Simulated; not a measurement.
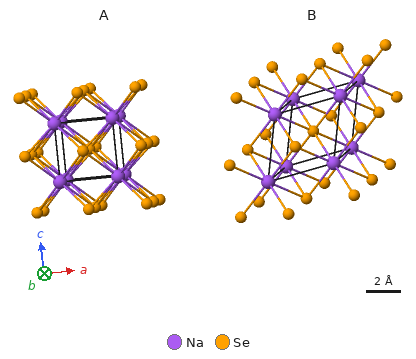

Two geometries of crystalline NaSe (a generated structure, set up in R-3m), drawn at one scale. One is the start of a relaxation, the other its converged end. The picture is a ball-and-stick view of the cell of the calculation, seen slightly off an axis.

All numbers below come from DFT, PAW plane waves, r2SCAN. (plane-wave cutoff 500 eV; k-point mesh 9 × 9 × 9; occupations fermi dirac; smearing width 0.1 eV; no spin polarisation; cell and atoms relaxed; force threshold 0.03 eV/Å; at most 60 steps)

**Which geometry has the lower energy?**

Structure A is the relaxed one. The start is a swapped structure. No atom moves by more than 0.005 Å relative to the cell. The volume changes by −23.6 %, with a = b = c 4.117 → 3.534 Å (−14.2 %), α 68.1° → 90.0°, β 68.1° → 90.0°, γ 68.1° → 90.0°. Among the contacts that change: Na–Se 4.712 → 3.062 Å, Na–Se 3.090 → 3.060 Å. New bonds form: Na–Se (4.71 → 3.06 Å). Among the angles between lasting bonds that change: Na–Se–Na 96.5° → 109.5°, Na–Se–Na 83.5° → 70.5°, Se–Na–Se 96.5° → 109.5°. The space group (tolerance 0.01 Å) goes from R-3m (No. 166) to Pm-3m (No. 221). After 9 accepted moves (10 points after the start) the energy has fallen by 0.340 eV per cell of the calculation. All forces vanish by symmetry, so only the cell relaxes. The pressure goes from −2.86 to 0.02 GPa. At 1 point the geometry stayed and the basis and grid were re-selected for the new cell (energy shift of 0.1 meV per cell of the calculation at most each time). The run took 38 s on 2 threads of Intel(R) Xeon(R) Platinum 8559C (Emerald Rapids), with other jobs on the host, peak memory 0.64 GiB.
